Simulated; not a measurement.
**Geometry relaxation, with input and output: C₃H₁₀O₂Si (part 2 of 2)**

Continued. System: C₃H₁₀O₂Si. Method: RKS r2SCAN-D4/STO-3G. It belongs to a series of runs on one base structure; here: start relaxed.

Geometry of the input (Å):
```
C  0.6309  -2.6164  -0.5668
C  0.8889  -1.2468  0.0891
O  -0.1799  -0.3260  -0.2503
Si 0.0093  1.2267  0.3775
C  -1.1363  2.3919  -0.5707
O  -0.4769  1.1448  1.9847
H  -0.3567  -2.9562  -0.2337
H  0.5505  -2.4321  -1.6712
H  1.3613  -3.2935  -0.3139
H  1.8610  -0.8718  -0.2511
H  0.9389  -1.3909  1.1968
H  1.3602  1.6772  0.3156
H  -2.2377  2.1221  -0.5274
H  -0.8713  2.4603  -1.5888
H  -1.0666  3.3936  -0.1340
H  -1.2986  0.6944  2.1884
```

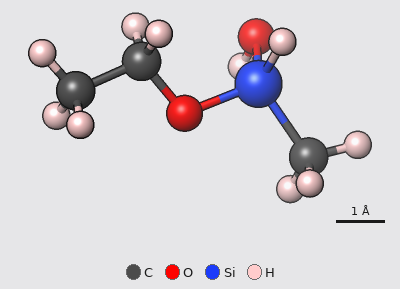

**Figure 1.** The geometry at step 5 of the log (ball-and-stick view, seen at a tilt).

Trajectory as extended XYZ (Å, eV, eV/Å), 8 frames, from step=1 to step=8
```
16
Properties=species:S:1:pos:R:3:forces:R:3 step=1 energy=-15056.17385
C     0.6309   -2.6164   -0.5668   -3.3030   2.8620  -1.9936
C     0.8889   -1.2468    0.0891   -0.2741   0.4510   0.9611
O    -0.1799   -0.3260   -0.2503   -0.5762  -0.8073  -1.1597
Si    0.0093    1.2267    0.3775   -1.8530  -0.1931   0.4100
C    -1.1363    2.3919   -0.5707   -1.7111  -0.4852   1.7110
O    -0.4769    1.1448    1.9847    3.7085   2.1078   0.6485
H    -0.3567   -2.9562   -0.2337    0.0167  -0.3377   0.0463
H     0.5505   -2.4321   -1.6712    0.3461  -0.5971   0.8326
H     1.3613   -3.2935   -0.3139    2.4630  -2.3188   0.6162
H     1.8610   -0.8718   -0.2511    0.8199   0.2203  -0.0777
H     0.9389   -1.3909    1.1968    0.2639  -0.0229  -0.0106
H     1.3602    1.6772    0.3156    0.6315   0.3340   0.2889
H    -2.2377    2.1221   -0.5274    1.5053   0.0420   0.0332
H    -0.8713    2.4603   -1.5888    0.4870   0.1645  -1.8356
H    -1.0666    3.3936   -0.1340    0.1236   0.0809  -0.0294
H    -1.2986    0.6944    2.1884   -2.6480  -1.5003  -0.4412
16
Properties=species:S:1:pos:R:3:forces:R:3 step=2 energy=-15056.70049
C     0.5950   -2.5842   -0.5957   -0.3902   0.2696  -0.2033
C     0.8674   -1.2194    0.0984   -0.1357  -0.0475   0.0907
O    -0.2191   -0.3247   -0.2730   -0.1893  -0.2854  -0.4835
Si   -0.0269    1.2205    0.4066   -0.2224   0.3454  -0.1490
C    -1.1333    2.3766   -0.5811   -0.3516  -0.2280   0.3621
O    -0.3974    1.1663    2.0477    0.9295   0.5119   0.8883
H    -0.3797   -2.9819   -0.2774    0.0794  -0.0114   0.0900
H     0.5564   -2.4585   -1.6899    0.1289   0.0187   0.1345
H     1.3780   -3.2948   -0.3375    0.2909  -0.3459   0.0518
H     1.8637   -0.8373   -0.2214    0.1045   0.0223  -0.0608
H     0.9295   -1.3778    1.2034   -0.0053  -0.0393  -0.0204
H     1.3402    1.6966    0.3718    0.1116  -0.0052   0.0788
H    -2.1828    2.0485   -0.5268    0.1690   0.1436  -0.0752
H    -0.8540    2.4275   -1.6345    0.1076  -0.0476  -0.1425
H    -1.0766    3.3909   -0.1673   -0.0338  -0.0376  -0.0488
H    -1.2835    0.7290    2.2208   -0.5930  -0.2637  -0.5125
16
Properties=species:S:1:pos:R:3:forces:R:3 step=3 energy=-15056.77721
C     0.5915   -2.5860   -0.6044    0.1796  -0.1939   0.1477
C     0.8443   -1.2145    0.0882    0.1780  -0.1191   0.0189
O    -0.2217   -0.3011   -0.3141    0.0269  -0.1221  -0.1147
Si   -0.0102    1.2330    0.4197    0.0822   0.1873  -0.2396
C    -1.1522    2.3594   -0.5552    0.2450   0.0778  -0.1255
O    -0.3355    1.1716    2.0793   -0.4589  -0.1960   0.5996
H    -0.3790   -2.9973   -0.2899    0.0306   0.0207  -0.0372
H     0.5884   -2.4645   -1.6945   -0.0464   0.0234  -0.0863
H     1.3857   -3.3087   -0.3369   -0.1951   0.2234  -0.0173
H     1.8584   -0.8448   -0.2111   -0.1102  -0.0147   0.0161
H     0.8839   -1.3781    1.1934   -0.0489   0.0386  -0.0144
H     1.3687    1.6980    0.3978   -0.0752  -0.0332  -0.1100
H    -2.1920    2.0307   -0.5182   -0.1514  -0.0762   0.0205
H    -0.8507    2.3883   -1.6128   -0.0537   0.0070   0.1801
H    -1.1093    3.3839   -0.1675   -0.0181  -0.0136  -0.0347
H    -1.2933    0.8075    2.1704    0.4156   0.1905  -0.2031
16
Properties=species:S:1:pos:R:3:forces:R:3 step=4 energy=-15056.79176
C     0.5941   -2.5829   -0.6130    0.0255   0.0048   0.0379
C     0.8292   -1.2307    0.1186   -0.0622   0.1209  -0.0376
O    -0.1600   -0.2742   -0.3774   -0.1278  -0.0583   0.0799
Si    0.0122    1.2487    0.4039    0.1596  -0.0186  -0.2431
C    -1.1684    2.3552   -0.5447   -0.0473  -0.0028   0.0959
O    -0.2699    1.1648    2.0875    0.0214  -0.0467  -0.0597
H    -0.3880   -2.9944   -0.3433   -0.0057  -0.0122  -0.0094
H     0.6258   -2.4398   -1.7019    0.0150   0.0312   0.0025
H     1.3733   -3.3036   -0.3277   -0.0101  -0.0333   0.0074
H     1.8726   -0.8853   -0.0777    0.0460  -0.0362   0.0080
H     0.7475   -1.3997    1.2197    0.0159   0.0031   0.0008
H     1.3767    1.7283    0.2949    0.0423   0.0477   0.0939
H    -2.1995    1.9906   -0.4966   -0.0296  -0.0030   0.0027
H    -0.8855    2.4029   -1.6021    0.0263  -0.0142   0.0153
H    -1.1553    3.3768   -0.1496   -0.0095   0.0087  -0.0092
H    -1.2278    0.8206    2.1537   -0.0599   0.0089   0.0147
16
Properties=species:S:1:pos:R:3:forces:R:3 step=5 energy=-15056.80003
C     0.6002   -2.5868   -0.6110    0.0064   0.0005   0.0030
C     0.8281   -1.2285    0.1107   -0.0365   0.0044   0.0295
O    -0.1762   -0.2847   -0.3771   -0.0215   0.0024  -0.0143
Si    0.0204    1.2436    0.3872   -0.0252  -0.0245   0.0156
C    -1.1747    2.3566   -0.5334    0.0257   0.0114   0.0156
O    -0.2629    1.1471    2.0708    0.0235  -0.0083  -0.0111
H    -0.3986   -2.9794   -0.3756   -0.0059   0.0015  -0.0030
H     0.6767   -2.4560   -1.6994    0.0067   0.0009   0.0082
H     1.3540   -3.3182   -0.2864    0.0008  -0.0058  -0.0041
H     1.8701   -0.8819   -0.0927    0.0145   0.0039  -0.0101
H     0.7557   -1.3917    1.2132    0.0127  -0.0032   0.0087
H     1.3886    1.7183    0.2955    0.0222   0.0173   0.0132
H    -2.2052    1.9910   -0.4753   -0.0117  -0.0165   0.0057
H    -0.9018    2.4089   -1.5933   -0.0155   0.0163   0.0037
H    -1.1569    3.3762   -0.1326   -0.0019  -0.0062  -0.0125
H    -1.2406    0.8627    2.1439    0.0056   0.0059  -0.0481
16
Properties=species:S:1:pos:R:3:forces:R:3 step=6 energy=-15056.80067
C     0.5996   -2.5923   -0.5977    0.0198   0.0101  -0.0177
C     0.8399   -1.2224    0.0970   -0.0787   0.0608   0.0073
O    -0.1552   -0.2759   -0.4152    0.0481  -0.0914   0.0162
Si    0.0251    1.2409    0.3743    0.0418   0.0100  -0.0391
C    -1.1791    2.3641   -0.5201   -0.0106  -0.0053   0.0084
O    -0.2656    1.1027    2.0515   -0.0411   0.0071   0.0402
H    -0.4115   -2.9578   -0.3721   -0.0051  -0.0105   0.0025
H     0.6986   -2.4899   -1.6873    0.0020   0.0087   0.0042
H     1.3323   -3.3314   -0.2432   -0.0028  -0.0011   0.0048
H     1.8857   -0.8861   -0.1083   -0.0142  -0.0194  -0.0131
H     0.7616   -1.3634    1.2025    0.0012   0.0109  -0.0144
H     1.3925    1.7222    0.2983    0.0113   0.0200   0.0076
H    -2.2083    1.9952   -0.4488    0.0079   0.0058  -0.0022
H    -0.9249    2.4290   -1.5838   -0.0036   0.0072  -0.0010
H    -1.1565    3.3793   -0.1088   -0.0040  -0.0030  -0.0055
H    -1.2569    0.8632    2.1058    0.0280  -0.0098   0.0019
16
Properties=species:S:1:pos:R:3:forces:R:3 step=7 energy=-15056.80156
C     0.5988   -2.5902   -0.6006   -0.0162  -0.0066   0.0048
C     0.8290   -1.2252    0.1072    0.0088   0.0169  -0.0243
O    -0.1572   -0.2762   -0.4100   -0.0013  -0.0003   0.0206
Si    0.0318    1.2455    0.3710   -0.0013  -0.0001  -0.0017
C    -1.1799    2.3620   -0.5227   -0.0030   0.0016  -0.0032
O    -0.2532    1.1184    2.0519   -0.0159  -0.0071  -0.0116
H    -0.4120   -2.9639   -0.3856    0.0059  -0.0010  -0.0047
H     0.7054   -2.4758   -1.6884    0.0003   0.0015   0.0112
H     1.3327   -3.3286   -0.2475   -0.0003  -0.0022   0.0008
H     1.8771   -0.8919   -0.0899    0.0029  -0.0011   0.0131
H     0.7419   -1.3705    1.2114   -0.0013  -0.0029  -0.0094
H     1.3977    1.7316    0.2879   -0.0003   0.0034   0.0001
H    -2.2064    1.9860   -0.4516    0.0036   0.0003   0.0001
H    -0.9273    2.4310   -1.5865    0.0004  -0.0012  -0.0024
H    -1.1650    3.3770   -0.1112    0.0005  -0.0009   0.0052
H    -1.2365    0.8484    2.1087    0.0173  -0.0004   0.0014
16
Properties=species:S:1:pos:R:3:forces:R:3 step=8 energy=-15056.80170
C     0.5972   -2.5901   -0.5987    0.0037   0.0032  -0.0141
C     0.8285   -1.2242    0.1073   -0.0076  -0.0067   0.0183
O    -0.1544   -0.2740   -0.4128    0.0009   0.0077   0.0009
Si    0.0341    1.2480    0.3675   -0.0029  -0.0059   0.0038
C    -1.1815    2.3629   -0.5229   -0.0008  -0.0002  -0.0006
O    -0.2479    1.1176    2.0488    0.0001  -0.0032  -0.0105
H    -0.4160   -2.9608   -0.3901    0.0034   0.0078   0.0017
H     0.7112   -2.4770   -1.6858   -0.0008  -0.0080   0.0007
H     1.3267   -3.3304   -0.2401   -0.0004   0.0011  -0.0002
H     1.8786   -0.8936   -0.0831   -0.0019  -0.0020  -0.0046
H     0.7355   -1.3699    1.2107    0.0023   0.0043   0.0033
H     1.3985    1.7380    0.2829   -0.0023   0.0019   0.0002
H    -2.2065    1.9830   -0.4526    0.0013  -0.0004  -0.0005
H    -0.9295    2.4366   -1.5866    0.0011   0.0004   0.0011
H    -1.1701    3.3764   -0.1071    0.0003  -0.0002   0.0003
H    -1.2272    0.8349    2.1067    0.0034   0.0003   0.0000
```

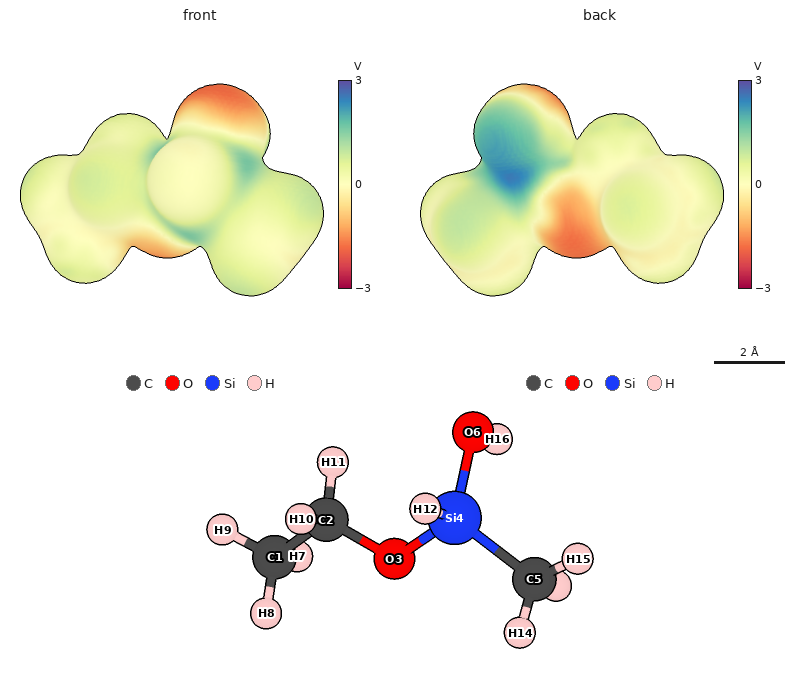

**Figure 2.** The electrostatic potential painted on the density surface at 0.004 e/bohr³, seen at a tilt and from behind; red is negative and blue positive. The bare structure is drawn below in the same view. A positive charge is drawn to the negative regions and a negative charge to the positive ones.

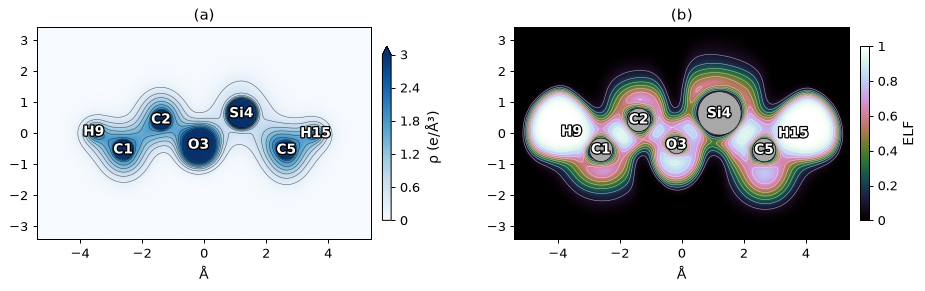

**Figure 3.** (a) total electron density; (b) electron localisation function on the plane of atoms C2, C1 and H9. Grey discs, where drawn, cover atomic cores. Atoms in the plane: C, O, Si and H. C–H (1.10 Å): ρ at the midpoint is about 1.8 e/Å³; the ELF climbs to about 1 towards the hydrogen, as it does in any bond to H; a covalent bond by its length.

The r2SCAN-D4/STO-3G relaxation behind this (16 atoms in its input) took 37 s of wall time on one thread of Arm Neoverse V1. Launch command: `dft run input.yaml --threads 1 --pin off --max-ram 2048MiB --backend cpu --events-out ev --progress --plain --runs-dir out`. The host was shared, and the program was a development build.
